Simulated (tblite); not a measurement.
## Geometry relaxation, with input and output: C₂H₄Cl₃Si

- system: C₂H₄Cl₃Si, multiplicity 2, SMILES [CH2]C[Si](Cl)(Cl)Cl
- method: GFN2-xTB geometry optimisation, gas phase (tblite 0.8.0)

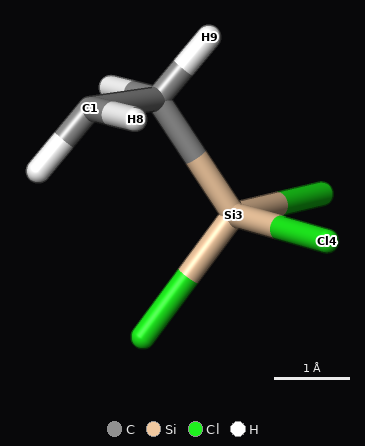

*The starting structure (stick view, seen at a tilt; atoms are numbered from 1 in the order of the input).*

Bond lengths as drawn: Cl–Si 2.04 to 2.08 Å, C–C 1.52 Å, C–H 1.07 to 1.12 Å and C–Si 1.88 Å.

## Results in brief

```json
{"quantity": "outcome", "value": "converged"}
{"quantity": "total energy", "value": "−591.4938 eV"}
{"quantity": "hardware", "value": "1 CPU thread, shared host"}
{"quantity": "peak memory", "value": "0.31 GiB"}
```

## Input file
```
{"job": {"kind": "relax", "xc": "GFN2-xTB", "basis": "xTB"}, "charge": 0, "multiplicity": 2}
C     -1.312300     0.088800     0.617400
C     -0.411300    -0.350900    -0.522800
Si     1.382700     0.161800    -0.280500
Cl     1.492900     2.232900    -0.199700
Cl     2.140800    -0.610500     1.464400
Cl     2.508900    -0.477400    -1.863100
H     -0.996000    -0.288600     1.585900
H     -1.346600     1.201400     0.700500
H     -0.720400     0.024000    -1.479500
H     -0.398000    -1.461800    -0.588200
```

The first line tells a small driver script what to run in tblite; the rest is the geometry in Å.

Launch command:
```bash
OMP_NUM_THREADS=1 python <driver script> task.json out
```

## The program's output
```
step      E/eV     max force
  0    -591.11980    2.463
  1    -591.27391    1.510
  2    -591.36361    0.705
  3    -591.40229    0.749
  4    -591.43862    0.515
  5    -591.45676    0.337
  6    -591.46341    0.250
  7    -591.46714    0.221
  8    -591.47095    0.209
  9    -591.47418    0.194
 10    -591.47768    0.174
 11    -591.48111    0.177
 12    -591.48401    0.156
 13    -591.48619    0.163
 14    -591.48758    0.107
 15    -591.48827    0.067
 16    -591.48882    0.071
 17    -591.48952    0.116
 18    -591.49029    0.126
 19    -591.49091    0.089
 20    -591.49128    0.043
 21    -591.49155    0.047
 22    -591.49181    0.043
 23    -591.49201    0.039
 24    -591.49214    0.030
 25    -591.49226    0.028
 26    -591.49239    0.030
 27    -591.49255    0.042
 28    -591.49274    0.042
 29    -591.49294    0.037
 30    -591.49315    0.036
 31    -591.49334    0.030
 32    -591.49346    0.025
 33    -591.49353    0.022
 34    -591.49358    0.020
 35    -591.49364    0.021
 36    -591.49369    0.016
 37    -591.49372    0.012
 38    -591.49374    0.010
 39    -591.49376    0.012
 40    -591.49378    0.014
 41    -591.49380    0.010
 42    -591.49381    0.006
```

## Trajectory as extended XYZ (Å, eV, eV/Å), 10 of the 43 frames kept, from step=0 to step=42
```
10
Properties=species:S:1:pos:R:3:forces:R:3 step=0 energy=-591.11980
C    -1.3123    0.0888    0.6174    2.0380   1.3540  -0.2820
C    -0.4113   -0.3509   -0.5228   -1.0600  -1.0630   0.9930
Si    1.3827    0.1618   -0.2805    1.2140   0.7480   0.3640
Cl    1.4929    2.2329   -0.1997   -0.0070  -0.6980  -0.0090
Cl    2.1408   -0.6105    1.4644   -0.1870   0.2030  -0.4680
Cl    2.5089   -0.4774   -1.8631   -0.1810   0.0940   0.2880
H    -0.9960   -0.2886    1.5859   -0.5220  -0.4600  -0.2020
H    -1.3466    1.2014    0.7005   -0.6130  -0.9300  -0.3420
H    -0.7204    0.0240   -1.4795   -0.4600   0.2350  -0.3680
H    -0.3980   -1.4618   -0.5882   -0.2200   0.5160   0.0280
10
Properties=species:S:1:pos:R:3:forces:R:3 step=5 energy=-591.45676
C    -1.1329    0.1572    0.6363   -0.0580   0.0830   0.0900
C    -0.4029   -0.3690   -0.5195    0.1230   0.0250   0.0890
Si    1.4376    0.1946   -0.2726   -0.1750  -0.2240  -0.1810
Cl    1.4973    2.1925   -0.1976    0.0470   0.2440   0.0180
Cl    2.1343   -0.5952    1.4348    0.0900  -0.0450   0.1210
Cl    2.5079   -0.4711   -1.8446    0.2310  -0.0510  -0.1590
H    -1.0614   -0.3533    1.5786   -0.1060  -0.0200  -0.0500
H    -1.4268    1.1919    0.6538   -0.0650  -0.1260  -0.0380
H    -0.7720    0.0319   -1.4635   -0.0540   0.0220   0.0560
H    -0.4405   -1.4597   -0.5712   -0.0320   0.0930   0.0550
10
Properties=species:S:1:pos:R:3:forces:R:3 step=9 energy=-591.47418
C    -1.1096    0.1697    0.6493   -0.1110  -0.0430   0.0170
C    -0.3965   -0.3637   -0.5117   -0.0200   0.0240  -0.0070
Si    1.4402    0.1802   -0.2940    0.1720   0.0900  -0.0020
Cl    1.5061    2.2051   -0.1960    0.0350  -0.1730  -0.0290
Cl    2.1446   -0.5954    1.4380   -0.0030   0.0430  -0.1300
Cl    2.5442   -0.4761   -1.8625    0.0730   0.0250   0.0260
H    -1.0924   -0.3688    1.5742   -0.0690   0.0040   0.0530
H    -1.4556    1.1818    0.6413   -0.0740   0.0410   0.0400
H    -0.7876    0.0362   -1.4464   -0.0090   0.0420  -0.0020
H    -0.4529   -1.4495   -0.5576    0.0070  -0.0540   0.0350
10
Properties=species:S:1:pos:R:3:forces:R:3 step=14 energy=-591.48758
C    -1.1374    0.1657    0.6564    0.0200   0.0100  -0.0180
C    -0.3974   -0.3537   -0.4966   -0.0090  -0.0060   0.0190
Si    1.4681    0.1744   -0.3229   -0.0970  -0.0440   0.0030
Cl    1.5283    2.1849   -0.2060    0.0400   0.0550  -0.0500
Cl    2.1608   -0.5891    1.4104    0.0560  -0.0430  -0.0030
Cl    2.6029   -0.4731   -1.8736   -0.0210   0.0210   0.0410
H    -1.1383   -0.3726    1.5837   -0.0280   0.0050  -0.0190
H    -1.4970    1.1757    0.6493   -0.0270  -0.0220   0.0170
H    -0.7954    0.0504   -1.4290    0.0390  -0.0190   0.0240
H    -0.4541   -1.4430   -0.5372    0.0270   0.0410  -0.0140
10
Properties=species:S:1:pos:R:3:forces:R:3 step=19 energy=-591.49091
C    -1.1394    0.1695    0.6606   -0.0400  -0.0120   0.0150
C    -0.3990   -0.3509   -0.4895    0.0240   0.0120  -0.0130
Si    1.4609    0.1728   -0.3213    0.0640   0.0470   0.0400
Cl    1.5473    2.1870   -0.2267    0.0040   0.0120  -0.0170
Cl    2.1820   -0.6003    1.3970    0.0150  -0.0210   0.0140
Cl    2.6098   -0.4659   -1.8630   -0.0200  -0.0160  -0.0230
H    -1.1620   -0.3762    1.5817   -0.0060  -0.0270   0.0210
H    -1.5205    1.1705    0.6539   -0.0100   0.0160  -0.0190
H    -0.7898    0.0515   -1.4232   -0.0170   0.0160  -0.0330
H    -0.4489   -1.4383   -0.5349   -0.0140  -0.0260   0.0130
10
Properties=species:S:1:pos:R:3:forces:R:3 step=23 energy=-591.49201
C    -1.1480    0.1672    0.6613    0.0030  -0.0110  -0.0240
C    -0.3980   -0.3481   -0.4875    0.0110   0.0050   0.0140
Si    1.4667    0.1784   -0.3142   -0.0090  -0.0160  -0.0140
Cl    1.5552    2.1922   -0.2374    0.0050   0.0070   0.0080
Cl    2.1929   -0.6086    1.3961    0.0010   0.0100   0.0040
Cl    2.6064   -0.4663   -1.8630   -0.0280  -0.0090  -0.0050
H    -1.1703   -0.3804    1.5828   -0.0070   0.0020  -0.0200
H    -1.5287    1.1694    0.6532   -0.0020  -0.0180  -0.0040
H    -0.7879    0.0533   -1.4246    0.0180  -0.0030   0.0350
H    -0.4477   -1.4375   -0.5323    0.0080   0.0330   0.0060
10
Properties=species:S:1:pos:R:3:forces:R:3 step=28 energy=-591.49274
C    -1.1533    0.1647    0.6591   -0.0050   0.0110   0.0220
C    -0.3913   -0.3437   -0.4820   -0.0120  -0.0080  -0.0100
Si    1.4713    0.1806   -0.3117   -0.0030   0.0030   0.0050
Cl    1.5635    2.1949   -0.2412    0.0080  -0.0030   0.0150
Cl    2.2012   -0.6091    1.3955    0.0040   0.0170   0.0050
Cl    2.5934   -0.4716   -1.8673   -0.0050  -0.0150  -0.0230
H    -1.1813   -0.3856    1.5775   -0.0100  -0.0120   0.0240
H    -1.5387    1.1638    0.6496   -0.0160   0.0210   0.0030
H    -0.7812    0.0569   -1.4174    0.0120   0.0190  -0.0350
H    -0.4430   -1.4313   -0.5277    0.0260  -0.0330  -0.0060
10
Properties=species:S:1:pos:R:3:forces:R:3 step=33 energy=-591.49353
C    -1.1596    0.1634    0.6599    0.0030  -0.0050  -0.0040
C    -0.3878   -0.3408   -0.4777    0.0040   0.0040  -0.0030
Si    1.4749    0.1830   -0.3088    0.0070   0.0030   0.0000
Cl    1.5753    2.1966   -0.2390    0.0110  -0.0030   0.0080
Cl    2.2113   -0.6025    1.3969    0.0100   0.0110   0.0020
Cl    2.5728   -0.4826   -1.8780   -0.0050   0.0000   0.0050
H    -1.1962   -0.3923    1.5756   -0.0080   0.0130  -0.0010
H    -1.5525    1.1606    0.6472    0.0020  -0.0130   0.0090
H    -0.7681    0.0641   -1.4164   -0.0100  -0.0200  -0.0020
H    -0.4295   -1.4299   -0.5253   -0.0130   0.0100  -0.0140
10
Properties=species:S:1:pos:R:3:forces:R:3 step=37 energy=-591.49372
C    -1.1603    0.1624    0.6595   -0.0070   0.0020   0.0020
C    -0.3865   -0.3397   -0.4777   -0.0020  -0.0030   0.0000
Si    1.4765    0.1838   -0.3081   -0.0030   0.0030   0.0050
Cl    1.5808    2.1970   -0.2363    0.0080  -0.0020   0.0040
Cl    2.2164   -0.5982    1.3980    0.0060   0.0070  -0.0030
Cl    2.5673   -0.4856   -1.8800    0.0020  -0.0010   0.0020
H    -1.2015   -0.3919    1.5758    0.0070  -0.0080  -0.0060
H    -1.5560    1.1581    0.6485    0.0010   0.0060  -0.0060
H    -0.7674    0.0620   -1.4175   -0.0070   0.0050   0.0020
H    -0.4288   -1.4283   -0.5278   -0.0040  -0.0090   0.0020
10
Properties=species:S:1:pos:R:3:forces:R:3 step=42 energy=-591.49381
C    -1.1626    0.1618    0.6588    0.0020  -0.0030  -0.0020
C    -0.3873   -0.3401   -0.4776   -0.0020   0.0010  -0.0020
Si    1.4759    0.1844   -0.3073   -0.0010  -0.0020  -0.0030
Cl    1.5861    2.1972   -0.2339    0.0000   0.0000   0.0000
Cl    2.2209   -0.5941    1.3980    0.0010   0.0000   0.0010
Cl    2.5651   -0.4870   -1.8799   -0.0010   0.0010   0.0020
H    -1.2021   -0.3938    1.5743   -0.0010   0.0000   0.0020
H    -1.5569    1.1583    0.6475    0.0020  -0.0040   0.0000
H    -0.7688    0.0621   -1.4171    0.0010   0.0020  -0.0020
H    -0.4296   -1.4291   -0.5283   -0.0010   0.0040   0.0040
```

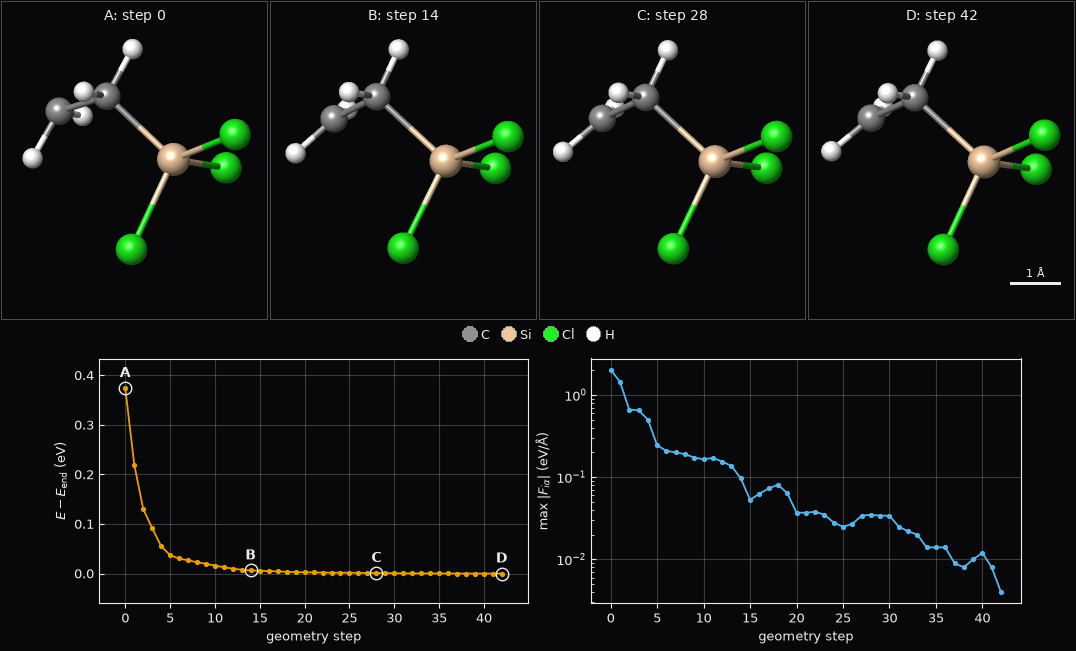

*Frames of the relaxation (ball-and-stick view, seen at a tilt) above the curves, on which the letters mark them (steps are counted from 0).*

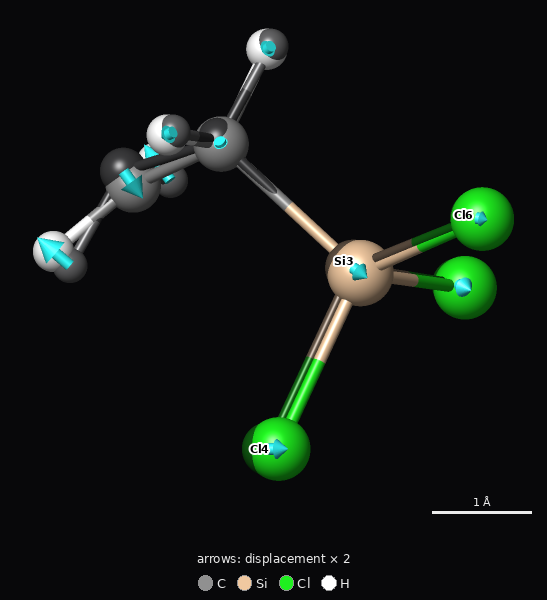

*Start (faint) and end (solid) with the displacements as teal arrows, magnified 2 times (ball-and-stick view, seen at a tilt). The two geometries are laid on each other by the best rigid fit.*

After 42 geometry steps the energy has fallen by 0.374 eV. Largest force component: 2 eV/Å at the start, 0.004 eV/Å at the end. The largest move after the best rigid fit is that of H7, 0.23 Å. Largest moves by element: H 0.23 Å, C 0.17 Å, Cl 0.11 Å, Si 0.10 Å. Among the contacts that change: C2–Si3 1.881 → 1.943 Å, Si3–Cl4 2.076 → 2.017 Å, C1–C2 1.518 → 1.464 Å, C1–H8 1.116 → 1.072 Å. Among the angles that change: H7–C1–H8 106.8° → 118.5°, C2–C1–H8 111.3° → 120.4°, C2–C1–H7 113.3° → 120.3°. (Atoms are counted from 1 in the order of the input.)

The GFN2-xTB geometry optimisation behind this (10 atoms in its input) took 0.27 s on one thread of Arm Neoverse V2. The machine was shared with other jobs.
